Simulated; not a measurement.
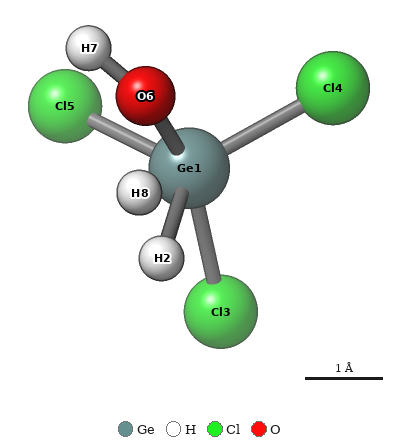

The structure as given in the input (ball-and-stick view, seen at an oblique angle; atoms are numbered from 1 in the order of the input). Sticks mark near contacts. Bond lengths as drawn: Cl–Ge 2.16 to 2.19 Å, Ge–H 1.90 Å, Ge–O 1.96 Å and H–O 0.97 Å.

## Molecular dynamics, with input and output: GeH3Cl3O (part 1 of 3)

GeH3Cl3O, computed with RKS B3LYP-D4/def2-SVP.

It belongs to a series of runs on one base structure; here: dynamics from the highest image of the converged band. Figures and captions count atoms from 1; the log counts them from 0 in places.

### Output
```
Engine: dft, aarch64-unknown-linux-gnu
Functional definition: B3LYP
  parameter a0 = 0.2
  parameter ax = 0.72
  parameter ac = 0.81
  exchange = (1 - a0 - ax)*slater_x + ax*b88_x + a0*exact_x
  correlation = (1 - ac)*vwn_rpa_c + ac*lyp_c
1150 factors; integrals over basis functions are off by at most 5.0e-4 eV
mean field evaluation 1: about -96160.2098 eV, gradient 5.4e1 eV
mean field evaluation 2: about -96140.6740 eV, gradient 1.1e2 eV
mean field evaluation 4: about -96165.1732 eV, gradient 6.6e0 eV
mean field evaluation 8: about -96165.2667 eV, gradient 2.5e-1 eV
mean field evaluation 16: about -96165.2669 eV, gradient 3.1e-5 eV
mean field -96165.26689694 eV, -3534.0083753033 hartree, gradient 3.0e-5 eV, S^2 0.000000; 0 other end points of the search recorded, 0 dependent functions left out
the calculation of the forces begins
reference -96165.26714109 eV, -3534.0083842757 hartree; 47, 47 occupied and 68, 68 virtual orbitals, 1150 factors
md step     0: t =     0.00 fs  T =   100.0 K  F+E_penalty+E_count = -96165.71517383 eV  E_kin = 0.077556 eV  conserved = -96165.63761783 eV  (29 SCF iters)
these checks for a lower state are left out or cut short: starts, cluster_reference, orbital_swaps, neighbouring_geometries, increment
1150 factors; integrals over basis functions are off by at most 4.9e-4 eV
mean field -96165.26459822 eV, -3534.0082908270 hartree, gradient 8.0e-5 eV, S^2 0.000000; 0 other end points of the search recorded, 0 dependent functions left out
the calculation of the forces begins
reference -96165.26484278 eV, -3534.0082998144 hartree; 47, 47 occupied and 68, 68 virtual orbitals, 1150 factors
md step     1: t =     0.50 fs  T =    97.4 K  F+E_penalty+E_count = -96165.71309891 eV  E_kin = 0.075531 eV  conserved = -96165.63756820 eV  (28 SCF iters)
[... from here on the SCF iterations and repeated set-up lines of each step are left out, up to the last step ...]
md step     2: t =     1.00 fs  T =    91.1 K  F+E_penalty+E_count = -96165.70808368 eV  E_kin = 0.070622 eV  conserved = -96165.63746199 eV  (28 SCF iters)
md step     3: t =     1.50 fs  T =    83.0 K  F+E_penalty+E_count = -96165.70175228 eV  E_kin = 0.064406 eV  conserved = -96165.63734655 eV  (26 SCF iters)
md step     4: t =     2.00 fs  T =    75.6 K  F+E_penalty+E_count = -96165.69589872 eV  E_kin = 0.058635 eV  conserved = -96165.63726405 eV  (25 SCF iters)
md step     5: t =     2.50 fs  T =    70.4 K  F+E_penalty+E_count = -96165.69181748 eV  E_kin = 0.054578 eV  conserved = -96165.63723980 eV  (25 SCF iters)
md step     6: t =     3.00 fs  T =    67.8 K  F+E_penalty+E_count = -96165.68989216 eV  E_kin = 0.052614 eV  conserved = -96165.63727790 eV  (25 SCF iters)
md step     7: t =     3.50 fs  T =    67.3 K  F+E_penalty+E_count = -96165.68952833 eV  E_kin = 0.052168 eV  conserved = -96165.63736057 eV  (25 SCF iters)
md step     8: t =     4.00 fs  T =    67.0 K  F+E_penalty+E_count = -96165.68944161 eV  E_kin = 0.051990 eV  conserved = -96165.63745140 eV  (26 SCF iters)
md step     9: t =     4.50 fs  T =    65.4 K  F+E_penalty+E_count = -96165.68823832 eV  E_kin = 0.050733 eV  conserved = -96165.63750527 eV  (26 SCF iters)
md step    10: t =     5.00 fs  T =    61.4 K  F+E_penalty+E_count = -96165.68511971 eV  E_kin = 0.047633 eV  conserved = -96165.63748680 eV  (25 SCF iters)
md step    11: t =     5.50 fs  T =    55.5 K  F+E_penalty+E_count = -96165.68041397 eV  E_kin = 0.043021 eV  conserved = -96165.63739322 eV  (25 SCF iters)
md step    12: t =     6.00 fs  T =    49.4 K  F+E_penalty+E_count = -96165.67559339 eV  E_kin = 0.038327 eV  conserved = -96165.63726629 eV  (26 SCF iters)
md step    13: t =     6.50 fs  T =    45.7 K  F+E_penalty+E_count = -96165.67261670 eV  E_kin = 0.035441 eV  conserved = -96165.63717614 eV  (26 SCF iters)
md step    14: t =     7.00 fs  T =    46.0 K  F+E_penalty+E_count = -96165.67286252 eV  E_kin = 0.035685 eV  conserved = -96165.63717757 eV  (26 SCF iters)
md step    15: t =     7.50 fs  T =    50.3 K  F+E_penalty+E_count = -96165.67630616 eV  E_kin = 0.039035 eV  conserved = -96165.63727069 eV  (26 SCF iters)
md step    16: t =     8.00 fs  T =    56.9 K  F+E_penalty+E_count = -96165.68151816 eV  E_kin = 0.044118 eV  conserved = -96165.63740045 eV  (27 SCF iters)
md step    17: t =     8.50 fs  T =    63.2 K  F+E_penalty+E_count = -96165.68648916 eV  E_kin = 0.048993 eV  conserved = -96165.63749599 eV  (26 SCF iters)
md step    18: t =     9.00 fs  T =    67.3 K  F+E_penalty+E_count = -96165.68970823 eV  E_kin = 0.052194 eV  conserved = -96165.63751426 eV  (26 SCF iters)
md step    19: t =     9.50 fs  T =    68.8 K  F+E_penalty+E_count = -96165.69084392 eV  E_kin = 0.053388 eV  conserved = -96165.63745589 eV  (26 SCF iters)
md step    20: t =    10.00 fs  T =    68.9 K  F+E_penalty+E_count = -96165.69076156 eV  E_kin = 0.053408 eV  conserved = -96165.63735375 eV  (26 SCF iters)
md step    21: t =    10.50 fs  T =    69.3 K  F+E_penalty+E_count = -96165.69103146 eV  E_kin = 0.053781 eV  conserved = -96165.63725049 eV  (25 SCF iters)
md step    22: t =    11.00 fs  T =    72.3 K  F+E_penalty+E_count = -96165.69326356 eV  E_kin = 0.056083 eV  conserved = -96165.63718056 eV  (28 SCF iters)
md step    23: t =    11.50 fs  T =    79.2 K  F+E_penalty+E_count = -96165.69855597 eV  E_kin = 0.061395 eV  conserved = -96165.63716084 eV  (26 SCF iters)
md step    24: t =    12.00 fs  T =    90.3 K  F+E_penalty+E_count = -96165.70721862 eV  E_kin = 0.070031 eV  conserved = -96165.63718782 eV  (25 SCF iters)
md step    25: t =    12.50 fs  T =   105.2 K  F+E_penalty+E_count = -96165.71883070 eV  E_kin = 0.081593 eV  conserved = -96165.63723772 eV  (28 SCF iters)
md step    26: t =    13.00 fs  T =   122.9 K  F+E_penalty+E_count = -96165.73262396 eV  E_kin = 0.095354 eV  conserved = -96165.63727038 eV  (28 SCF iters)
md step    27: t =    13.50 fs  T =   143.0 K  F+E_penalty+E_count = -96165.74811598 eV  E_kin = 0.110874 eV  conserved = -96165.63724240 eV  (28 SCF iters)
md step    28: t =    14.00 fs  T =   165.9 K  F+E_penalty+E_count = -96165.76579661 eV  E_kin = 0.128670 eV  conserved = -96165.63712641 eV  (27 SCF iters)
md step    29: t =    14.50 fs  T =   194.2 K  F+E_penalty+E_count = -96165.78754888 eV  E_kin = 0.150613 eV  conserved = -96165.63693634 eV  (27 SCF iters)
md step    30: t =    15.00 fs  T =   231.7 K  F+E_penalty+E_count = -96165.81643389 eV  E_kin = 0.179692 eV  conserved = -96165.63674222 eV  (27 SCF iters)
md step    31: t =    15.50 fs  T =   282.4 K  F+E_penalty+E_count = -96165.85564814 eV  E_kin = 0.218993 eV  conserved = -96165.63665557 eV  (27 SCF iters)
md step    32: t =    16.00 fs  T =   348.3 K  F+E_penalty+E_count = -96165.90688381 eV  E_kin = 0.270090 eV  conserved = -96165.63679370 eV  (27 SCF iters, 3 dispersion substeps)
md step    33: t =    16.50 fs  T =   427.3 K  F+E_penalty+E_count = -96165.96863049 eV  E_kin = 0.331391 eV  conserved = -96165.63723976 eV  (27 SCF iters, 3 dispersion substeps)
md step    34: t =    17.00 fs  T =   512.1 K  F+E_penalty+E_count = -96166.03513524 eV  E_kin = 0.397134 eV  conserved = -96165.63800134 eV  (27 SCF iters, 3 dispersion substeps)
md step    35: t =    17.50 fs  T =   590.1 K  F+E_penalty+E_count = -96166.09662501 eV  E_kin = 0.457695 eV  conserved = -96165.63893000 eV  (27 SCF iters, 3 dispersion substeps)
md step    36: t =    18.00 fs  T =   647.7 K  F+E_penalty+E_count = -96166.14194071 eV  E_kin = 0.502338 eV  conserved = -96165.63960248 eV  (27 SCF iters, 3 dispersion substeps)
md step    37: t =    18.50 fs  T =   677.7 K  F+E_penalty+E_count = -96166.16496376 eV  E_kin = 0.525594 eV  conserved = -96165.63936983 eV  (26 SCF iters, 3 dispersion substeps)
md step    38: t =    19.00 fs  T =   690.3 K  F+E_penalty+E_count = -96166.17337065 eV  E_kin = 0.535405 eV  conserved = -96165.63796518 eV  (26 SCF iters, 3 dispersion substeps)
md step    39: t =    19.50 fs  T =   714.7 K  F+E_penalty+E_count = -96166.19069746 eV  E_kin = 0.554298 eV  conserved = -96165.63639979 eV  (26 SCF iters, 3 dispersion substeps)
md step    40: t =    20.00 fs  T =   778.9 K  F+E_penalty+E_count = -96166.24057015 eV  E_kin = 0.604062 eV  conserved = -96165.63650787 eV  (26 SCF iters, 3 dispersion substeps)
md step    41: t =    20.50 fs  T =   880.2 K  F+E_penalty+E_count = -96166.32134089 eV  E_kin = 0.682626 eV  conserved = -96165.63871486 eV  (26 SCF iters, 3 dispersion substeps)
md step    42: t =    21.00 fs  T =   979.5 K  F+E_penalty+E_count = -96166.40091867 eV  E_kin = 0.759636 eV  conserved = -96165.64128266 eV  (26 SCF iters, 3 dispersion substeps)
md step    43: t =    21.50 fs  T =  1029.8 K  F+E_penalty+E_count = -96166.44111009 eV  E_kin = 0.798698 eV  conserved = -96165.64241179 eV  (27 SCF iters, 3 dispersion substeps)
md step    44: t =    22.00 fs  T =  1008.5 K  F+E_penalty+E_count = -96166.42391496 eV  E_kin = 0.782122 eV  conserved = -96165.64179322 eV  (26 SCF iters, 3 dispersion substeps)
md step    45: t =    22.50 fs  T =   925.0 K  F+E_penalty+E_count = -96166.35752684 eV  E_kin = 0.717395 eV  conserved = -96165.64013228 eV  (27 SCF iters, 3 dispersion substeps)
md step    46: t =    23.00 fs  T =   810.5 K  F+E_penalty+E_count = -96166.26680890 eV  E_kin = 0.628572 eV  conserved = -96165.63823735 eV  (27 SCF iters, 3 dispersion substeps)
md step    47: t =    23.50 fs  T =   701.9 K  F+E_penalty+E_count = -96166.18104553 eV  E_kin = 0.544385 eV  conserved = -96165.63666011 eV  (27 SCF iters, 3 dispersion substeps)
md step    48: t =    24.00 fs  T =   630.9 K  F+E_penalty+E_count = -96166.12503088 eV  E_kin = 0.489329 eV  conserved = -96165.63570182 eV  (26 SCF iters, 3 dispersion substeps)
md step    49: t =    24.50 fs  T =   617.0 K  F+E_penalty+E_count = -96166.11398421 eV  E_kin = 0.478504 eV  conserved = -96165.63548037 eV  (26 SCF iters, 3 dispersion substeps)
md step    50: t =    25.00 fs  T =   664.7 K  F+E_penalty+E_count = -96166.15148306 eV  E_kin = 0.515513 eV  conserved = -96165.63597049 eV  (26 SCF iters, 3 dispersion substeps)
md step    51: t =    25.50 fs  T =   764.2 K  F+E_penalty+E_count = -96166.22975896 eV  E_kin = 0.592709 eV  conserved = -96165.63704982 eV  (27 SCF iters, 3 dispersion substeps)
md step    52: t =    26.00 fs  T =   893.7 K  F+E_penalty+E_count = -96166.33166859 eV  E_kin = 0.693131 eV  conserved = -96165.63853808 eV  (27 SCF iters, 3 dispersion substeps)
md step    53: t =    26.50 fs  T =  1023.4 K  F+E_penalty+E_count = -96166.43384140 eV  E_kin = 0.793678 eV  conserved = -96165.64016350 eV  (26 SCF iters, 3 dispersion substeps)
md step    54: t =    27.00 fs  T =  1121.9 K  F+E_penalty+E_count = -96166.51153568 eV  E_kin = 0.870106 eV  conserved = -96165.64142992 eV  (27 SCF iters, 3 dispersion substeps)
md step    55: t =    27.50 fs  T =  1167.4 K  F+E_penalty+E_count = -96166.54693023 eV  E_kin = 0.905386 eV  conserved = -96165.64154444 eV  (27 SCF iters, 3 dispersion substeps)
md step    56: t =    28.00 fs  T =  1162.0 K  F+E_penalty+E_count = -96166.54103462 eV  E_kin = 0.901164 eV  conserved = -96165.63987067 eV  (27 SCF iters, 3 dispersion substeps)
md step    57: t =    28.50 fs  T =  1140.4 K  F+E_penalty+E_count = -96166.52155144 eV  E_kin = 0.884474 eV  conserved = -96165.63707698 eV  (26 SCF iters, 3 dispersion substeps)
md step    58: t =    29.00 fs  T =  1154.5 K  F+E_penalty+E_count = -96166.53088110 eV  E_kin = 0.895401 eV  conserved = -96165.63548048 eV  (26 SCF iters, 3 dispersion substeps)
md step    59: t =    29.50 fs  T =  1232.1 K  F+E_penalty+E_count = -96166.59230242 eV  E_kin = 0.955578 eV  conserved = -96165.63672440 eV  (26 SCF iters, 3 dispersion substeps)
md step    60: t =    30.00 fs  T =  1350.8 K  F+E_penalty+E_count = -96166.68719659 eV  E_kin = 1.047654 eV  conserved = -96165.63954287 eV  (26 SCF iters, 3 dispersion substeps)
md step    61: t =    30.50 fs  T =  1458.5 K  F+E_penalty+E_count = -96166.77258753 eV  E_kin = 1.131119 eV  conserved = -96165.64146873 eV  (26 SCF iters, 3 dispersion substeps)
md step    62: t =    31.00 fs  T =  1515.2 K  F+E_penalty+E_count = -96166.81664909 eV  E_kin = 1.175113 eV  conserved = -96165.64153596 eV  (26 SCF iters, 3 dispersion substeps)
md step    63: t =    31.50 fs  T =  1514.4 K  F+E_penalty+E_count = -96166.81480387 eV  E_kin = 1.174471 eV  conserved = -96165.64033288 eV  (26 SCF iters, 3 dispersion substeps)
md step    64: t =    32.00 fs  T =  1475.2 K  F+E_penalty+E_count = -96166.78286074 eV  E_kin = 1.144092 eV  conserved = -96165.63876923 eV  (27 SCF iters, 3 dispersion substeps)
md step    65: t =    32.50 fs  T =  1426.4 K  F+E_penalty+E_count = -96166.74367287 eV  E_kin = 1.106244 eV  conserved = -96165.63742917 eV  (27 SCF iters, 3 dispersion substeps)
md step    66: t =    33.00 fs  T =  1394.0 K  F+E_penalty+E_count = -96166.71766846 eV  E_kin = 1.081105 eV  conserved = -96165.63656309 eV  (26 SCF iters, 3 dispersion substeps)
md step    67: t =    33.50 fs  T =  1395.2 K  F+E_penalty+E_count = -96166.71833637 eV  E_kin = 1.082091 eV  conserved = -96165.63624573 eV  (27 SCF iters, 3 dispersion substeps)
md step    68: t =    34.00 fs  T =  1436.6 K  F+E_penalty+E_count = -96166.75063906 eV  E_kin = 1.114150 eV  conserved = -96165.63648897 eV  (27 SCF iters, 3 dispersion substeps)
md step    69: t =    34.50 fs  T =  1513.0 K  F+E_penalty+E_count = -96166.81067382 eV  E_kin = 1.173386 eV  conserved = -96165.63728779 eV  (26 SCF iters, 3 dispersion substeps)
md step    70: t =    35.00 fs  T =  1608.3 K  F+E_penalty+E_count = -96166.88590558 eV  E_kin = 1.247315 eV  conserved = -96165.63859061 eV  (26 SCF iters, 3 dispersion substeps)
md step    71: t =    35.50 fs  T =  1697.3 K  F+E_penalty+E_count = -96166.95650230 eV  E_kin = 1.316347 eV  conserved = -96165.64015562 eV  (26 SCF iters, 3 dispersion substeps)
md step    72: t =    36.00 fs  T =  1751.8 K  F+E_penalty+E_count = -96166.99993005 eV  E_kin = 1.358613 eV  conserved = -96165.64131685 eV  (26 SCF iters, 3 dispersion substeps)
md step    73: t =    36.50 fs  T =  1754.6 K  F+E_penalty+E_count = -96167.00176170 eV  E_kin = 1.360764 eV  conserved = -96165.64099812 eV  (26 SCF iters, 3 dispersion substeps)
md step    74: t =    37.00 fs  T =  1718.0 K  F+E_penalty+E_count = -96166.97110228 eV  E_kin = 1.332447 eV  conserved = -96165.63865568 eV  (26 SCF iters, 3 dispersion substeps)
md step    75: t =    37.50 fs  T =  1689.2 K  F+E_penalty+E_count = -96166.94590701 eV  E_kin = 1.310047 eV  conserved = -96165.63585951 eV  (26 SCF iters, 3 dispersion substeps)
md step    76: t =    38.00 fs  T =  1718.0 K  F+E_penalty+E_count = -96166.96799103 eV  E_kin = 1.332388 eV  conserved = -96165.63560298 eV  (26 SCF iters, 3 dispersion substeps)
md step    77: t =    38.50 fs  T =  1808.5 K  F+E_penalty+E_count = -96167.04104179 eV  E_kin = 1.402619 eV  conserved = -96165.63842261 eV  (26 SCF iters, 3 dispersion substeps)
md step    78: t =    39.00 fs  T =  1911.3 K  F+E_penalty+E_count = -96167.12372370 eV  E_kin = 1.482291 eV  conserved = -96165.64143223 eV  (26 SCF iters, 3 dispersion substeps)
md step    79: t =    39.50 fs  T =  1969.8 K  F+E_penalty+E_count = -96167.16988314 eV  E_kin = 1.527695 eV  conserved = -96165.64218807 eV  (26 SCF iters, 3 dispersion substeps)
md step    80: t =    40.00 fs  T =  1965.2 K  F+E_penalty+E_count = -96167.16496332 eV  E_kin = 1.524149 eV  conserved = -96165.64081396 eV  (26 SCF iters, 3 dispersion substeps)
md step    81: t =    40.50 fs  T =  1918.8 K  F+E_penalty+E_count = -96167.12683408 eV  E_kin = 1.488115 eV  conserved = -96165.63871905 eV  (26 SCF iters, 3 dispersion substeps)
md step    82: t =    41.00 fs  T =  1868.3 K  F+E_penalty+E_count = -96167.08601928 eV  E_kin = 1.448941 eV  conserved = -96165.63707849 eV  (26 SCF iters, 3 dispersion substeps)
md step    83: t =    41.50 fs  T =  1845.4 K  F+E_penalty+E_count = -96167.06759411 eV  E_kin = 1.431230 eV  conserved = -96165.63636430 eV  (26 SCF iters, 3 dispersion substeps)
md step    84: t =    42.00 fs  T =  1865.3 K  F+E_penalty+E_count = -96167.08311885 eV  E_kin = 1.446618 eV  conserved = -96165.63650037 eV  (26 SCF iters, 3 dispersion substeps)
md step    85: t =    42.50 fs  T =  1926.1 K  F+E_penalty+E_count = -96167.13103108 eV  E_kin = 1.493843 eV  conserved = -96165.63718843 eV  (27 SCF iters, 3 dispersion substeps)
md step    86: t =    43.00 fs  T =  2014.8 K  F+E_penalty+E_count = -96167.20078895 eV  E_kin = 1.562618 eV  conserved = -96165.63817073 eV  (27 SCF iters, 3 dispersion substeps)
md step    87: t =    43.50 fs  T =  2111.4 K  F+E_penalty+E_count = -96167.27681694 eV  E_kin = 1.637501 eV  conserved = -96165.63931579 eV  (26 SCF iters, 3 dispersion substeps)
md step    88: t =    44.00 fs  T =  2192.4 K  F+E_penalty+E_count = -96167.34085290 eV  E_kin = 1.700318 eV  conserved = -96165.64053489 eV  (26 SCF iters, 3 dispersion substeps)
md step    89: t =    44.50 fs  T =  2233.7 K  F+E_penalty+E_count = -96167.37391374 eV  E_kin = 1.732332 eV  conserved = -96165.64158141 eV  (26 SCF iters, 3 dispersion substeps)
md step    90: t =    45.00 fs  T =  2216.2 K  F+E_penalty+E_count = -96167.36070676 eV  E_kin = 1.718814 eV  conserved = -96165.64189275 eV  (26 SCF iters, 3 dispersion substeps)
md step    91: t =    45.50 fs  T =  2137.3 K  F+E_penalty+E_count = -96167.29837812 eV  E_kin = 1.657592 eV  conserved = -96165.64078602 eV  (26 SCF iters, 3 dispersion substeps)
md step    92: t =    46.00 fs  T =  2021.3 K  F+E_penalty+E_count = -96167.20590150 eV  E_kin = 1.567615 eV  conserved = -96165.63828687 eV  (26 SCF iters, 3 dispersion substeps)
md step    93: t =    46.50 fs  T =  1916.3 K  F+E_penalty+E_count = -96167.12205691 eV  E_kin = 1.486184 eV  conserved = -96165.63587283 eV  (26 SCF iters, 3 dispersion substeps)
md step    94: t =    47.00 fs  T =  1866.6 K  F+E_penalty+E_count = -96167.08306984 eV  E_kin = 1.447633 eV  conserved = -96165.63543704 eV  (26 SCF iters, 3 dispersion substeps)
md step    95: t =    47.50 fs  T =  1880.8 K  F+E_penalty+E_count = -96167.09574771 eV  E_kin = 1.458709 eV  conserved = -96165.63703878 eV  (26 SCF iters, 3 dispersion substeps)
```

Timing: the B3LYP-D4/def2-SVP dynamics run behind this (8 atoms in its input) needed 5.3 min on 4 threads of Arm Neoverse V2, with a peak memory of 0.31 GiB. The command was `dft run input.yaml --threads 4 --pin off --max-ram 5120MiB --backend cpu --events-out ev --progress --plain --runs-dir out`. The host was shared, and the program was a development build.
